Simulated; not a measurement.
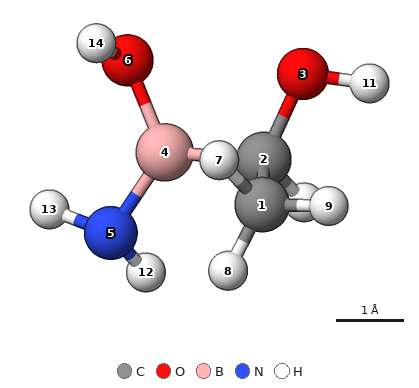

Figure 1. The starting structure (ball-and-stick view, seen at a tilt; atoms are numbered from 1 in the order of the input).

**C₂H₈BNO₂: geometry relaxation (part 1 of 2)**

System: C₂H₈BNO₂, SMILES CC(O)B(N)O.
Method: RKS B3LYP-D4/def2-SVP.

It belongs to a series of runs on one base structure; here: end point B relaxed. Figures and captions count atoms from 1; the log counts them from 0 in places.

## Input
```yaml
crystal:
  periodic: [false, false, false]
  atoms:
    - { symbol: C, position_ang: [-0.6429, -1.2652, -0.4916] }
    - { symbol: C, position_ang: [0.0209, -0.487, 0.6307] }
    - { symbol: O, position_ang: [-0.8604, -0.3756, 1.7268] }
    - { symbol: B, position_ang: [0.5415, 0.9946, 0.1614] }
    - { symbol: "N", position_ang: [1.5426, 1.1655, -0.9196] }
    - { symbol: O, position_ang: [-0.1314, 2.1759, 0.7922] }
    - { symbol: H, position_ang: [-1.5803, -0.6676, -0.8062] }
    - { symbol: H, position_ang: [0.016, -1.3174, -1.3897] }
    - { symbol: H, position_ang: [-0.9833, -2.2183, -0.1212] }
    - { symbol: H, position_ang: [0.9485, -1.0416, 0.9368] }
    - { symbol: H, position_ang: [-0.8545, -1.269, 2.1975] }
    - { symbol: H, position_ang: [2.40743, 0.68394, -0.64826] }
    - { symbol: H, position_ang: [1.7059, 2.22988, -1.01962] }
    - { symbol: H, position_ang: [-0.9456, 2.3817, 0.2496] }
basis:
  gaussian: { orbitals: def2-SVP }
hamiltonian:
  xc: b3lyp
  dispersion: d4
relax:
  f_tol: 0.015
  max_steps: 40
```

Machine: 2 threads of Arm Neoverse N1, 16 GiB of memory available, shared host.

Command:
```bash
dft run input.yaml --threads 2 --pin off --max-ram 3072MiB --backend cpu --events-out ev --progress --plain --runs-dir out
```

## Log
```
The last accepted step is kept in [file] (removed where the run ends without a failure and the disk answers)
Engine: dft, aarch64-unknown-linux-gnu
Functional definition: B3LYP
  parameter a0 = 0.2
  parameter ax = 0.72
  parameter ac = 0.81
  exchange = (1 - a0 - ax)*slater_x + ax*b88_x + a0*exact_x
  correlation = (1 - ac)*vwn_rpa_c + ac*lyp_c
1385 factors; integrals over basis functions are off by at most 2.9e-4 eV
mean field evaluation 1: about -8446.5473 eV, gradient 8.1e1 eV
mean field evaluation 2: about -8432.3458 eV, gradient 1.2e2 eV
mean field evaluation 4: about -8459.8527 eV, gradient 4.6e0 eV
mean field evaluation 8: about -8459.9445 eV, gradient 6.6e-2 eV
mean field evaluation 16: about -8459.9446 eV, gradient 9.0e-6 eV
mean field -8459.94455037 eV, -310.8972278698 hartree, gradient 9.0e-6 eV, S^2 0.000000; 0 other end points of the search recorded, 0 dependent functions left out
the calculation of the forces begins
reference -8459.94480399 eV, -310.8972371899 hartree; 24, 24 occupied and 100, 100 virtual orbitals, 1385 factors
relax step   1: F+E_penalty+E_count = -8460.34581911 eV  Δ(F+E_penalty+E_count) = +0.000e0 eV  max|allowed force component| = 2.664e0 eV/Å  Δτ_max = 0.0000 Å  (27 SCF iters, accepted)
these checks for a lower state are left out or cut short: starts, cluster_reference, orbital_swaps, neighbouring_geometries, increment
1385 factors; integrals over basis functions are off by at most 3.0e-4 eV
mean field -8460.56835832 eV, -310.9201523891 hartree, gradient 1.1e-5 eV, S^2 0.000000; 0 other end points of the search recorded, 0 dependent functions left out
[... from here on the field's lines of each further geometry are left out, up to the last ...]
relax step   2: F+E_penalty+E_count = -8460.97358874 eV  Δ(F+E_penalty+E_count) = -6.278e-1 eV  max|allowed force component| = 1.788e0 eV/Å  Δτ_max = 0.1949 Å  (29 SCF iters, accepted)
relax step   3: F+E_penalty+E_count = -8461.28060972 eV  Δ(F+E_penalty+E_count) = -3.070e-1 eV  max|allowed force component| = 2.043e0 eV/Å  Δτ_max = 0.1972 Å  (29 SCF iters, accepted)
relax step   4: F+E_penalty+E_count = -8461.53098859 eV  Δ(F+E_penalty+E_count) = -2.504e-1 eV  max|allowed force component| = 1.524e0 eV/Å  Δτ_max = 0.1950 Å  (29 SCF iters, accepted)
relax step   5: F+E_penalty+E_count = -8461.73699063 eV  Δ(F+E_penalty+E_count) = -2.060e-1 eV  max|allowed force component| = 5.558e-1 eV/Å  Δτ_max = 0.2000 Å  (29 SCF iters, accepted)
relax step   6: F+E_penalty+E_count = -8461.80755217 eV  Δ(F+E_penalty+E_count) = -7.056e-2 eV  max|allowed force component| = 1.414e0 eV/Å  Δτ_max = 0.1950 Å  (29 SCF iters, accepted)
relax step   7: F+E_penalty+E_count = -8461.85967418 eV  Δ(F+E_penalty+E_count) = -5.212e-2 eV  max|allowed force component| = 4.243e-1 eV/Å  Δτ_max = 0.2000 Å  (28 SCF iters, accepted)
relax step   8: F+E_penalty+E_count = -8461.86203526 eV  Δ(F+E_penalty+E_count) = -2.361e-3 eV  max|allowed force component| = 6.117e-1 eV/Å  Δτ_max = 0.0971 Å  (29 SCF iters, accepted)
relax step   9: F+E_penalty+E_count = -8461.88048228 eV  Δ(F+E_penalty+E_count) = -1.845e-2 eV  max|allowed force component| = 8.082e-2 eV/Å  Δτ_max = 0.0524 Å  (30 SCF iters, accepted)
relax step  10: F+E_penalty+E_count = -8461.88216768 eV  Δ(F+E_penalty+E_count) = -1.685e-3 eV  max|allowed force component| = 4.359e-2 eV/Å  Δτ_max = 0.0390 Å  (30 SCF iters, accepted)
relax step  11: F+E_penalty+E_count = -8461.88339289 eV  Δ(F+E_penalty+E_count) = -1.225e-3 eV  max|allowed force component| = 3.392e-2 eV/Å  Δτ_max = 0.0389 Å  (29 SCF iters, accepted)
relax step  12: F+E_penalty+E_count = -8461.88400946 eV  Δ(F+E_penalty+E_count) = -6.166e-4 eV  max|allowed force component| = 5.798e-2 eV/Å  Δτ_max = 0.0324 Å  (30 SCF iters, accepted)
relax step  13: F+E_penalty+E_count = -8461.88445313 eV  Δ(F+E_penalty+E_count) = -4.437e-4 eV  max|allowed force component| = 8.907e-2 eV/Å  Δτ_max = 0.0453 Å  (29 SCF iters, accepted)
relax step  14: F+E_penalty+E_count = -8461.88472216 eV  Δ(F+E_penalty+E_count) = -2.690e-4 eV  max|allowed force component| = 1.070e-1 eV/Å  Δτ_max = 0.0351 Å  (29 SCF iters, accepted)
relax step  15: F+E_penalty+E_count = -8461.88499018 eV  Δ(F+E_penalty+E_count) = -2.680e-4 eV  max|allowed force component| = 6.532e-2 eV/Å  Δτ_max = 0.0096 Å  (24 SCF iters, accepted)
relax step  16: F+E_penalty+E_count = -8461.88504088 eV  Δ(F+E_penalty+E_count) = -5.070e-5 eV  max|allowed force component| = 1.897e-2 eV/Å  Δτ_max = 0.0045 Å  (23 SCF iters, accepted)
the calculation of the forces begins
reference -8461.47353676 eV, -310.9534170831 hartree; 24, 24 occupied and 100, 100 virtual orbitals, 1385 factors
relax step  17: F+E_penalty+E_count = -8461.88513718 eV  Δ(F+E_penalty+E_count) = -9.630e-5 eV  max|allowed force component| = 8.890e-3 eV/Å  Δτ_max = 0.0055 Å  (24 SCF iters, accepted)
1385 factors; integrals over basis functions are off by at most 3.9e-4 eV
mean field evaluation 128: about -8461.4733 eV, gradient 1.0e-5 eV
```

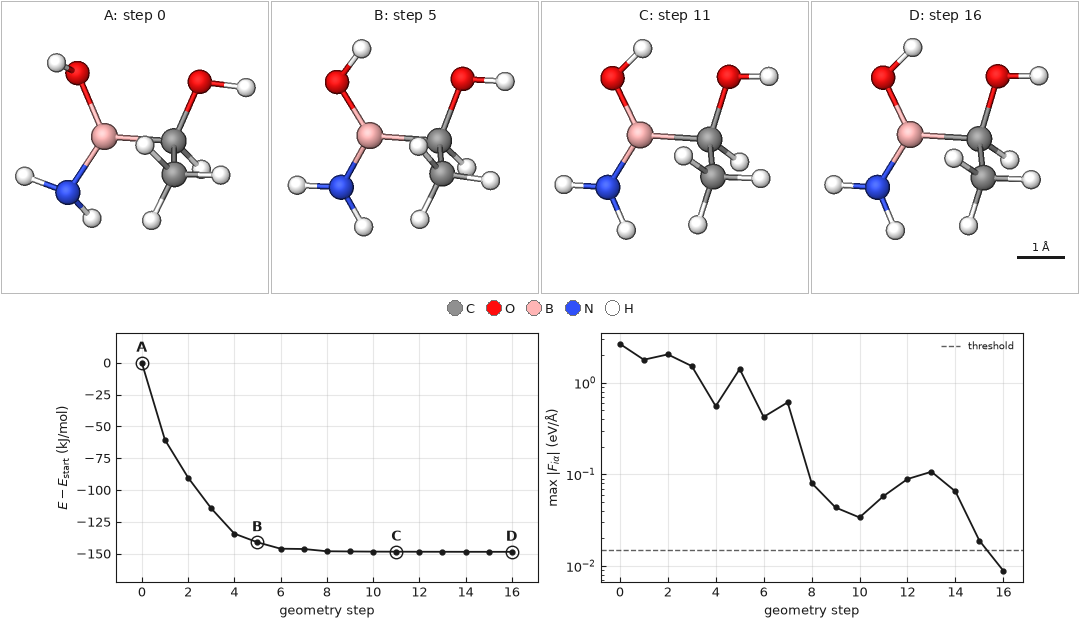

Figure 2. Frames of the relaxation (ball-and-stick view, seen at a tilt) above the curves, on which the letters mark them (the first geometry is step 0 here and step 1 in the log).

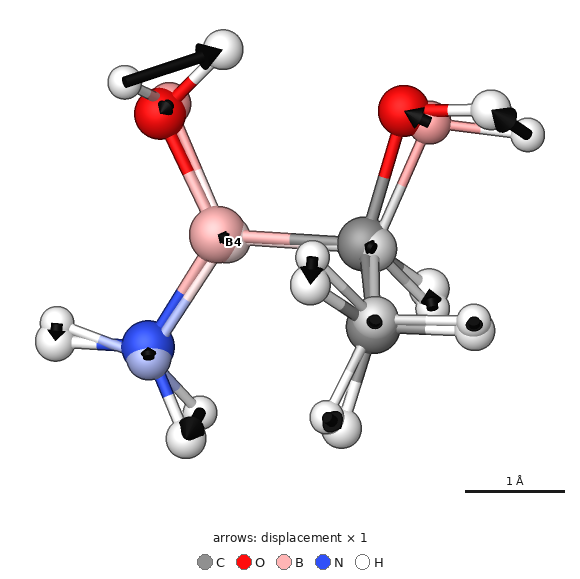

Figure 3. Start (faint) and end (solid) with the displacements as black arrows, at true length (ball-and-stick view, seen at a tilt). The two geometries are laid on each other by the best rigid fit. H14 moves most after the best rigid fit: 1.14 Å. Largest moves by element: H 1.14 Å, O 0.29 Å, C 0.14 Å, N 0.13 Å, B 0.10 Å. Among the contacts that change: B4–O6 1.499 → 1.365 Å, B4–N5 1.483 → 1.408 Å, N5–H13 1.081 → 1.013 Å, C1–H7 1.155 → 1.102 Å. Among the angles that change: B4–N5–H13 106.4° → 121.9°, B4–N5–H12 108.8° → 123.9°, H8–C1–H9 115.0° → 107.3°. After 16 geometry steps the energy has fallen by 148.5 kJ/mol. Largest force component: 2.7 eV/Å at the start, 0.0089 eV/Å at the end. (Atoms are counted from 1 in the order of the input.)

```
mean field -8461.47328960 eV, -310.9534080003 hartree, gradient 1.0e-5 eV, S^2 0.000000; 1 other end points of the search recorded, 0 dependent functions left out
the calculation of the forces begins
reference -8461.47353676 eV, -310.9534170831 hartree; 24, 24 occupied and 100, 100 virtual orbitals, 1385 factors
Total energy: -8461.88538434 eV, -310.9685522024 hartree
Atom 0 at    -0.503002    -1.241691    -0.503298 Å, force     0.000251     0.002838     0.002502 eV/Å
Atom 1 at     0.031008    -0.368831     0.634044 Å, force    -0.000121    -0.003256     0.003364 eV/Å
Atom 2 at    -0.983585    -0.118894     1.616012 Å, force     0.006529     0.006901    -0.008890 eV/Å
Atom 3 at     0.506255     1.080085     0.134458 Å, force    -0.002757     0.002657    -0.001394 eV/Å
Atom 4 at     1.546684     1.237752    -0.800332 Å, force     0.001006    -0.006191     0.002161 eV/Å
Atom 5 at    -0.146984     2.173707     0.625558 Å, force     0.008380    -0.001649    -0.004995 eV/Å
Atom 6 at    -1.360666    -0.756516    -0.996585 Å, force     0.001018    -0.000849    -0.000233 eV/Å
Atom 7 at     0.270232    -1.420879    -1.267798 Å, force     0.000007    -0.000227     0.000358 eV/Å
Atom 8 at    -0.837561    -2.229747    -0.137463 Å, force    -0.000557     0.000161    -0.000317 eV/Å
Atom 9 at     0.890740    -0.891063     1.106632 Å, force    -0.004352     0.001740    -0.001090 eV/Å
Atom 10 at    -1.334849    -0.958644     1.937925 Å, force    -0.002647    -0.005863     0.004924 eV/Å
Atom 11 at     2.081773     0.470463    -1.182437 Å, force    -0.002567     0.006456     0.000589 eV/Å
Atom 12 at     1.846811     2.151425    -1.117660 Å, force    -0.001046     0.001237     0.000361 eV/Å
Atom 13 at    -0.822426     1.862655     1.249764 Å, force    -0.003143    -0.003953     0.002661 eV/Å
Dipole moment:     0.135448    -0.476071    -0.113802 e Å
```

## Trajectory as extended XYZ (Å, eV, eV/Å), 17 frames, from step=1 to step=17
```
14
Properties=species:S:1:pos:R:3:forces:R:3 step=1 energy=-8460.34582
C    -0.6429   -1.2652   -0.4916   -0.8450   2.0465  -1.2340
C     0.0209   -0.4870    0.6307    1.3365   0.6366   0.0075
O    -0.8604   -0.3756    1.7268   -0.0313  -1.5656   1.3089
B     0.5415    0.9946    0.1614   -1.3178   1.4278   0.2593
N     1.5426    1.1655   -0.9196   -0.9468   2.1223   2.1956
O    -0.1314    2.1759    0.7922    0.3776  -1.8323  -2.6638
H    -1.5803   -0.6676   -0.8062    1.0664  -0.8868   0.2934
H     0.0160   -1.3174   -1.3897   -0.3060  -0.3538   0.3931
H    -0.9833   -2.2183   -0.1212   -0.1122  -0.9096  -0.0318
H     0.9485   -1.0416    0.9368   -0.1675   0.0440  -0.0752
H    -0.8545   -1.2690    2.1975   -0.1568   1.7164  -0.8974
H     2.4074    0.6839   -0.6483   -0.0534   0.0649  -0.6388
H     1.7059    2.2299   -1.0196    0.0927  -2.2151   0.0727
H    -0.9456    2.3817    0.2496    1.0636  -0.2952   1.0103
14
Properties=species:S:1:pos:R:3:forces:R:3 step=2 energy=-8460.97359
C    -0.6287   -1.2247   -0.4950   -0.4638   0.4802  -0.3052
C     0.0488   -0.4600    0.6452    0.3126   0.4528  -0.2948
O    -0.8181   -0.3490    1.7623    0.0059  -0.6392   0.4664
B     0.4751    1.0177    0.1491    0.0017   1.2431   0.2945
N     1.4923    1.1987   -0.8681    0.8044   0.3859   1.6474
O    -0.1208    2.2042    0.7031   -0.5763  -1.2233  -1.7875
H    -1.5581   -0.6876   -0.8138    0.4197  -0.2428   0.1427
H     0.0230   -1.3083   -1.3827   -0.0407  -0.1174   0.1266
H    -0.9430   -2.2176   -0.1524    0.0144  -0.3151  -0.0737
H     0.9808   -1.0110    0.9273   -0.1160   0.1183  -0.0636
H    -0.8738   -1.2356    2.1779   -0.0748   0.6568  -0.3171
H     2.3080    0.5509   -0.7504   -0.9123   0.6644  -0.6158
H     1.8219    2.1981   -0.9038   -0.3384  -1.3213  -0.1390
H    -1.0230    2.3141    0.3002    0.9637  -0.1426   0.9193
14
Properties=species:S:1:pos:R:3:forces:R:3 step=3 energy=-8461.28061
C    -0.6279   -1.1921   -0.4956    0.0870  -0.2212   0.1784
C     0.0567   -0.4176    0.6466   -0.0919  -0.0583  -0.1032
O    -0.8005   -0.3188    1.7792    0.0358   0.2067  -0.0266
B     0.4919    1.0538    0.1897   -0.1325   0.2051  -0.3319
N     1.5010    1.2076   -0.7911    2.0426  -0.7793   0.4810
O    -0.1244    2.2207    0.6061   -1.7838  -0.2257  -0.7584
H    -1.5447   -0.6851   -0.8175   -0.1658   0.1411  -0.0555
H     0.0271   -1.2978   -1.3722    0.0741   0.0447  -0.0445
H    -0.9216   -2.2131   -0.1755    0.0744   0.1283   0.0089
H     0.9825   -0.9738    0.9161    0.0174   0.0380   0.0012
H    -0.9065   -1.2022    2.1461   -0.1080  -0.1559   0.0479
H     2.2746    0.4830   -0.8366   -1.3050   1.1544  -0.1663
H     1.8810    2.1593   -0.8979   -0.2547  -0.5294  -0.1313
H    -1.1048    2.1659    0.4015    1.5104   0.0516   0.9003
14
Properties=species:S:1:pos:R:3:forces:R:3 step=4 energy=-8461.53099
C    -0.6256   -1.1867   -0.4972    0.0943  -0.2350   0.1937
C     0.0531   -0.3981    0.6372   -0.1682  -0.0806  -0.1871
O    -0.8032   -0.2892    1.7717    0.0140   0.1802  -0.0545
B     0.4756    1.0668    0.1510    0.3324   0.1196  -0.1511
N     1.5474    1.2028   -0.7621    1.1047  -0.5896   0.2783
O    -0.1550    2.2314    0.5241   -1.5243  -0.4180  -0.3529
H    -1.5469   -0.6881   -0.8229   -0.1396   0.1007  -0.0550
H     0.0350   -1.2917   -1.3706    0.0419   0.0479  -0.0386
H    -0.9034   -2.2091   -0.1694    0.0339   0.1102  -0.0069
H     0.9828   -0.9443    0.9129    0.0062   0.0622   0.0019
H    -0.9409   -1.1753    2.1263   -0.0913  -0.0695   0.0135
H     2.2715    0.4645   -0.8574   -0.7549   0.7266   0.0087
H     1.9267    2.1372   -0.9138   -0.1209  -0.1837  -0.1507
H    -1.1324    2.0699    0.5689    1.1717   0.2288   0.5007
```

Cost: the B3LYP-D4/def2-SVP relaxation behind this (14 atoms in its input) needed 2 min of wall time on 2 threads of Arm Neoverse N1. The machine was shared, so the time is rough. The program was a development build.
